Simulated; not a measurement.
Geometry relaxation of Cl₂

- system: Cl₂
- method: RHF-CCSD(T), frozen core/def2-TZVPD

Figures and captions count atoms from 1; the log counts them from 0 in places.

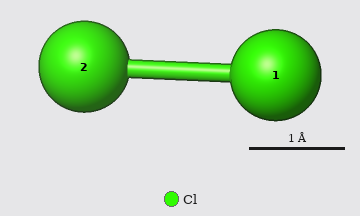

Fig. 1: The starting structure (ball-and-stick view, seen at a tilt; atoms are numbered from 1 in the order of the input). Bond lengths as drawn: Cl–Cl 2.04 Å.

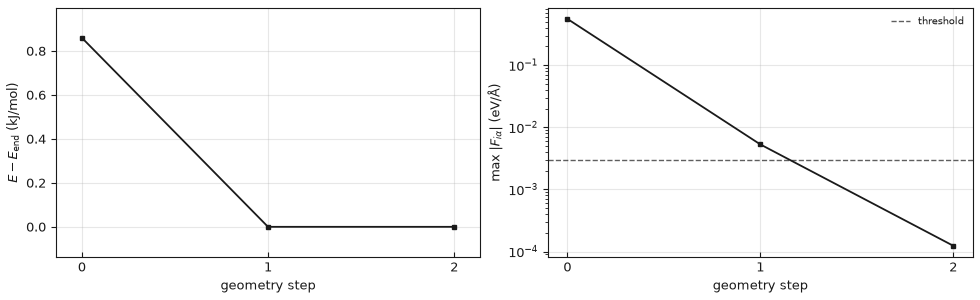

Fig. 2: Progress of the relaxation, step by step (the first geometry is step 0 here and step 1 in the log).

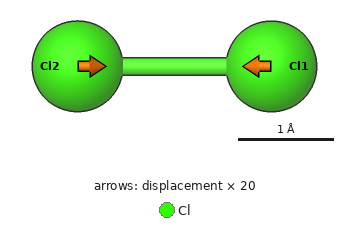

Fig. 3: The starting structure with the displacements as orange arrows, magnified 20 times (ball-and-stick view, seen on its broad side). The two geometries are laid on each other by the best rigid fit. After 2 geometry steps the energy has fallen by 0.86 kJ/mol. Largest force component: 0.56 eV/Å at the start, 0.00012 eV/Å at the end. The largest moves after the best rigid fit, 0.016 Å, are those of Cl1 and Cl2. Among the contacts that change: Cl1–Cl2 2.040 → 2.009 Å. (Atoms are counted from 1 in the order of the input.)

These pictures come from the run below.

## The input
```yaml
crystal:
  periodic: [false, false, false]
  atoms:
    - { symbol: Cl, position_ang: [0.0, 0.0, 0.0] }
    - { symbol: Cl, position_ang: [2.04, 0.0, 0.0] }
basis:
  gaussian: { orbitals: def2-TZVPD }
hamiltonian:
  xc: hf
output:
  forces: true
correlation:
  method: ccsd_t
relax:
  f_tol: 0.003
  max_steps: 120
```

Launch command:
```bash
dft run input.yaml --threads 1 --pin off --max-ram 2560MiB --backend cpu --events-out ev --progress --plain --runs-dir out
```

## The program's output
```
The last accepted step is kept in [file] (removed where the run ends without a failure and the disk answers)
Engine: dft, aarch64-unknown-linux-gnu
Functional definition: HF
  exchange = exact_x
  correlation = 0
573 factors; integrals over basis functions are off by at most 3.1e-4 eV
mean field evaluation 1: about -25006.1676 eV, gradient 1.3e1 eV
mean field evaluation 2: about -25006.3164 eV, gradient 1.4e1 eV
mean field evaluation 4: about -25006.7819 eV, gradient 1.1e0 eV
mean field evaluation 8: about -25006.7933 eV, gradient 7.6e-6 eV
mean field evaluation 16: about -25006.5849 eV, gradient 1.1e0 eV
mean field -25006.79332127 eV, -918.9827043432 hartree, gradient 2.6e-6 eV, S^2 0.000000; 0 other end points of the search recorded, 0 dependent functions left out
10 core orbitals not correlated: weight in the atoms' cores, before any rotation towards them, 1.000 or more for the frozen orbitals, at most 0.000 for the correlated occupied ones
reference -25006.79332127 eV, -918.9827043432 hartree; 7, 7 occupied and 75, 75 virtual orbitals, 573 factors
second order -10.23449416 eV of doubles, -0.00000000 eV of singles
cycle   1  -10.87241129 eV  change   -6.4e-1 eV  update   6.4e-2
cycle   2  -11.15394810 eV  change   -2.8e-1 eV  update   2.0e-2
cycle   3  -11.19024622 eV  change   -3.6e-2 eV  update   7.2e-3
cycle   4  -11.18688311 eV  change    3.4e-3 eV  update   1.8e-3
cycle   5  -11.18687182 eV  change    1.1e-5 eV  update   5.0e-4
cycle   6  -11.18682626 eV  change    4.6e-5 eV  update   2.0e-4
cycle   7  -11.18683582 eV  change   -9.6e-6 eV  update   6.3e-5
cycle   8  -11.18686037 eV  change   -2.5e-5 eV  update   2.1e-5
cycle   9  -11.18685956 eV  change    8.1e-7 eV  update   6.0e-6
cycle  10  -11.18685733 eV  change    2.2e-6 eV  update   1.6e-6
perturbative tasks: 0 of 880
perturbative tasks: 44 of 880
perturbative tasks: 88 of 880
perturbative tasks: 132 of 880
perturbative tasks: 176 of 880
perturbative tasks: 220 of 880
perturbative tasks: 264 of 880
perturbative tasks: 308 of 880
perturbative tasks: 352 of 880
perturbative tasks: 396 of 880
perturbative tasks: 440 of 880
perturbative tasks: 484 of 880
perturbative tasks: 528 of 880
perturbative tasks: 572 of 880
perturbative tasks: 616 of 880
perturbative tasks: 660 of 880
perturbative tasks: 704 of 880
perturbative tasks: 748 of 880
perturbative tasks: 792 of 880
perturbative tasks: 836 of 880
perturbative correction -0.50768687 eV, -0.0186571482 hartree
the calculation of the forces begins
relax step   1: F+E_penalty+E_count = -25018.48786546 eV  Δ(F+E_penalty+E_count) = +0.000e0 eV  max|allowed force component| = 5.568e-1 eV/Å  Δτ_max = 0.0000 Å  (65 SCF iters, accepted)
these checks for a lower state are left out or cut short: starts, cluster_reference, orbital_swaps, neighbouring_geometries, increment
573 factors; integrals over basis functions are off by at most 3.1e-4 eV
mean field evaluation 32: about -25006.8272 eV, gradient 1.8e-5 eV
mean field -25006.82720248 eV, -918.9839494549 hartree, gradient 1.3e-6 eV, S^2 0.000000; 0 other end points of the search recorded, 0 dependent functions left out
10 core orbitals not correlated: weight in the atoms' cores, before any rotation towards them, 1.000 or more for the frozen orbitals, at most 0.000 for the correlated occupied ones
reference -25006.82720248 eV, -918.9839494549 hartree; 7, 7 occupied and 75, 75 virtual orbitals, 573 factors
second order -10.22294074 eV of doubles, -0.00000000 eV of singles
cycle   1  -10.85802306 eV  change   -6.4e-1 eV  update   6.4e-2
cycle   2  -11.13577584 eV  change   -2.8e-1 eV  update   2.0e-2
cycle   3  -11.17068816 eV  change   -3.5e-2 eV  update   7.0e-3
cycle   4  -11.16739375 eV  change    3.3e-3 eV  update   1.8e-3
cycle   5  -11.16736002 eV  change    3.4e-5 eV  update   4.7e-4
cycle   6  -11.16731515 eV  change    4.5e-5 eV  update   1.8e-4
cycle   7  -11.16732205 eV  change   -6.9e-6 eV  update   5.8e-5
cycle   8  -11.16734513 eV  change   -2.3e-5 eV  update   1.9e-5
cycle   9  -11.16734501 eV  change    1.2e-7 eV  update   5.4e-6
cycle  10  -11.16734295 eV  change    2.1e-6 eV  update   1.4e-6
perturbative tasks: 0 of 880
perturbative tasks: 44 of 880
perturbative tasks: 88 of 880
perturbative tasks: 132 of 880
perturbative tasks: 176 of 880
perturbative tasks: 220 of 880
perturbative tasks: 264 of 880
perturbative tasks: 308 of 880
perturbative tasks: 352 of 880
perturbative tasks: 396 of 880
perturbative tasks: 440 of 880
perturbative tasks: 484 of 880
perturbative tasks: 528 of 880
perturbative tasks: 572 of 880
perturbative tasks: 616 of 880
perturbative tasks: 660 of 880
perturbative tasks: 704 of 880
perturbative tasks: 748 of 880
perturbative tasks: 792 of 880
perturbative tasks: 836 of 880
perturbative correction -0.50223415 eV, -0.0184567645 hartree
the calculation of the forces begins
relax step   2: F+E_penalty+E_count = -25018.49677958 eV  Δ(F+E_penalty+E_count) = -8.914e-3 eV  max|allowed force component| = 5.311e-3 eV/Å  Δτ_max = 0.0157 Å  (57 SCF iters, accepted)
these checks for a lower state are left out or cut short: starts, cluster_reference, orbital_swaps, neighbouring_geometries, increment
573 factors; integrals over basis functions are off by at most 3.1e-4 eV
mean field -25006.82698702 eV, -918.9839415369 hartree, gradient 1.3e-6 eV, S^2 0.000000; 0 other end points of the search recorded, 0 dependent functions left out
10 core orbitals not correlated: weight in the atoms' cores, before any rotation towards them, 1.000 or more for the frozen orbitals, at most 0.000 for the correlated occupied ones
reference -25006.82698702 eV, -918.9839415369 hartree; 7, 7 occupied and 75, 75 virtual orbitals, 573 factors
second order -10.22303796 eV of doubles, -0.00000000 eV of singles
cycle   1  -10.85814812 eV  change   -6.4e-1 eV  update   6.4e-2
cycle   2  -11.13593371 eV  change   -2.8e-1 eV  update   2.0e-2
cycle   3  -11.17085787 eV  change   -3.5e-2 eV  update   7.0e-3
cycle   4  -11.16756270 eV  change    3.3e-3 eV  update   1.8e-3
cycle   5  -11.16752896 eV  change    3.4e-5 eV  update   4.8e-4
cycle   6  -11.16748414 eV  change    4.5e-5 eV  update   1.8e-4
cycle   7  -11.16749152 eV  change   -7.4e-6 eV  update   5.8e-5
cycle   8  -11.16751426 eV  change   -2.3e-5 eV  update   1.9e-5
cycle   9  -11.16751399 eV  change    2.6e-7 eV  update   5.4e-6
cycle  10  -11.16751219 eV  change    1.8e-6 eV  update   1.4e-6
perturbative tasks: 0 of 880
perturbative tasks: 44 of 880
perturbative tasks: 88 of 880
perturbative tasks: 132 of 880
perturbative tasks: 176 of 880
perturbative tasks: 220 of 880
perturbative tasks: 264 of 880
perturbative tasks: 308 of 880
perturbative tasks: 352 of 880
perturbative tasks: 396 of 880
perturbative tasks: 440 of 880
perturbative tasks: 484 of 880
perturbative tasks: 528 of 880
perturbative tasks: 572 of 880
perturbative tasks: 616 of 880
perturbative tasks: 660 of 880
perturbative tasks: 704 of 880
perturbative tasks: 748 of 880
perturbative tasks: 792 of 880
perturbative tasks: 836 of 880
perturbative correction -0.50228126 eV, -0.0184584957 hartree
the calculation of the forces begins
relax step   3: F+E_penalty+E_count = -25018.49678047 eV  Δ(F+E_penalty+E_count) = -8.914e-7 eV  max|allowed force component| = 1.243e-4 eV/Å  Δτ_max = 0.0001 Å  (56 SCF iters, accepted)
573 factors; integrals over basis functions are off by at most 3.1e-4 eV
mean field evaluation 64: about -25006.3304 eV, gradient 1.4e1 eV
mean field -25006.82698702 eV, -918.9839415369 hartree, gradient 1.3e-6 eV, S^2 0.000000; 1 other end points of the search recorded, 0 dependent functions left out
mean field evaluation 96: about -25006.8270 eV, gradient 1.2e-5 eV
10 core orbitals not correlated: weight in the atoms' cores, before any rotation towards them, 1.000 or more for the frozen orbitals, at most 0.000 for the correlated occupied ones
reference -25006.82698702 eV, -918.9839415369 hartree; 7, 7 occupied and 75, 75 virtual orbitals, 573 factors
second order -10.22303796 eV of doubles, -0.00000000 eV of singles
cycle   1  -10.85814812 eV  change   -6.4e-1 eV  update   6.4e-2
cycle   2  -11.13593371 eV  change   -2.8e-1 eV  update   2.0e-2
cycle   3  -11.17085787 eV  change   -3.5e-2 eV  update   7.0e-3
cycle   4  -11.16756270 eV  change    3.3e-3 eV  update   1.8e-3
cycle   5  -11.16752896 eV  change    3.4e-5 eV  update   4.8e-4
cycle   6  -11.16748414 eV  change    4.5e-5 eV  update   1.8e-4
cycle   7  -11.16749152 eV  change   -7.4e-6 eV  update   5.8e-5
cycle   8  -11.16751426 eV  change   -2.3e-5 eV  update   1.9e-5
cycle   9  -11.16751400 eV  change    2.6e-7 eV  update   5.4e-6
cycle  10  -11.16751219 eV  change    1.8e-6 eV  update   1.4e-6
perturbative tasks: 0 of 880
perturbative tasks: 44 of 880
perturbative tasks: 88 of 880
perturbative tasks: 132 of 880
perturbative tasks: 176 of 880
perturbative tasks: 220 of 880
perturbative tasks: 264 of 880
perturbative tasks: 308 of 880
perturbative tasks: 352 of 880
perturbative tasks: 396 of 880
perturbative tasks: 440 of 880
perturbative tasks: 484 of 880
perturbative tasks: 528 of 880
perturbative tasks: 572 of 880
perturbative tasks: 616 of 880
perturbative tasks: 660 of 880
perturbative tasks: 704 of 880
perturbative tasks: 748 of 880
perturbative tasks: 792 of 880
perturbative tasks: 836 of 880
perturbative correction -0.50228126 eV, -0.0184584958 hartree
the calculation of the forces begins
Total energy: -25018.49678047 eV, -919.4127985361 hartree
Atom 0 at     0.015598    -0.000000     0.000000 Å, force     0.000124     0.000000     0.000000 eV/Å
Atom 1 at     2.024402     0.000000    -0.000000 Å, force    -0.000124     0.000000    -0.000000 eV/Å
Dipole moment:    -0.000000    -0.000000     0.000000 e Å
```

## Trajectory as extended XYZ (Å, eV, eV/Å), 3 frames, from step=1 to step=3
```
2
Properties=species:S:1:pos:R:3:forces:R:3 step=1 energy=-25018.48786
Cl    0.0000    0.0000    0.0000    0.5568   0.0000   0.0000
Cl    2.0400    0.0000    0.0000   -0.5568   0.0000   0.0000
2
Properties=species:S:1:pos:R:3:forces:R:3 step=2 energy=-25018.49678
Cl    0.0157    0.0000    0.0000   -0.0053   0.0000   0.0000
Cl    2.0243    0.0000    0.0000    0.0053   0.0000   0.0000
2
Properties=species:S:1:pos:R:3:forces:R:3 step=3 energy=-25018.49678
Cl    0.0156    0.0000    0.0000    0.0001   0.0000   0.0000
Cl    2.0244    0.0000    0.0000   -0.0001   0.0000   0.0000
```

## Summary

| quantity | value |
| --- | --- |
| outcome | converged |
| total energy | −25018.4968 eV |
| mean-field energy | −25006.8270 eV |
| T1 diagnostic | 0.009 |
| largest force (length of the vector) at the end | under 0.001 eV/Å |
| hardware | 1 thread of Arm Neoverse V1, 24 GiB of memory available, shared host |
| wall time | 43 s |
| peak memory | 0.34 GiB |
